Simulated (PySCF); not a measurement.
```xyz
14

C     1.7751    1.1635    0.4495
Si    1.1854   -0.5714    0.3565
F     2.3453   -1.4641   -0.3344
C    -0.3444   -0.7904   -0.7740
C    -1.6531   -0.3240   -0.1277
C    -1.6209    1.0840    0.1644
N    -1.5792    2.2049    0.3867
H     2.7888    1.4330    0.2109
H     1.1384    1.9768    0.7470
H     0.9449   -1.2448    1.6325
H    -0.4493   -1.8455   -1.0331
H    -0.1992   -0.2496   -1.7108
H    -1.8322   -0.8632    0.8071
H    -2.5003   -0.5097   -0.7968
```

Geometry: GFN2-xTB.

These are results of PySCF 2.14.0, density-fitted response routines, UKS B3LYP, pcH-1 on C F H N Si, non-relativistic, mean-field spin-orbit, GIAO, not measurements.

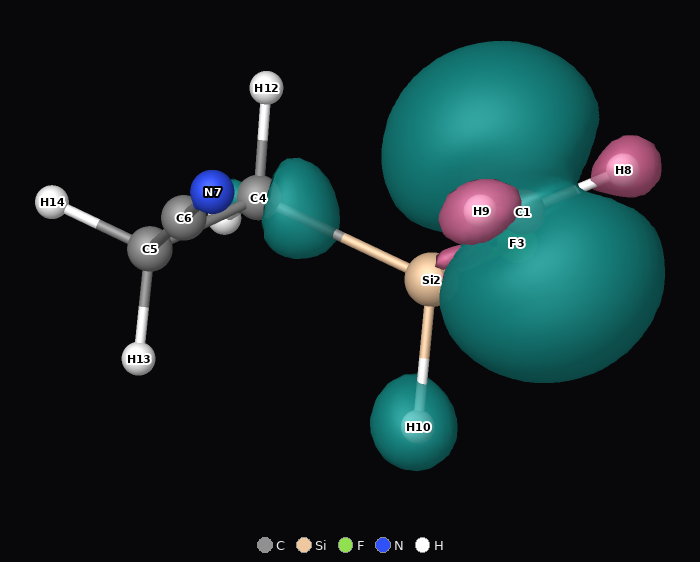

C$_{4}$H$_{7}$FNSi (doublet). Isosurfaces of the spin density (α minus β) at +0.015 (teal) and −0.015 e/Å³ (pink), seen from one side.

### Which atoms carry the spin?

The unpaired spin (1 electron) lies mostly on C1 (about 0.7), in electrons by Hirshfeld's partition.

Run time: the PySCF run behind this (14 atoms in its input) took 50 s of wall time on one thread of Arm Neoverse V2, with a peak memory of 0.93 GiB. The host was shared with other jobs, which can slow a run.
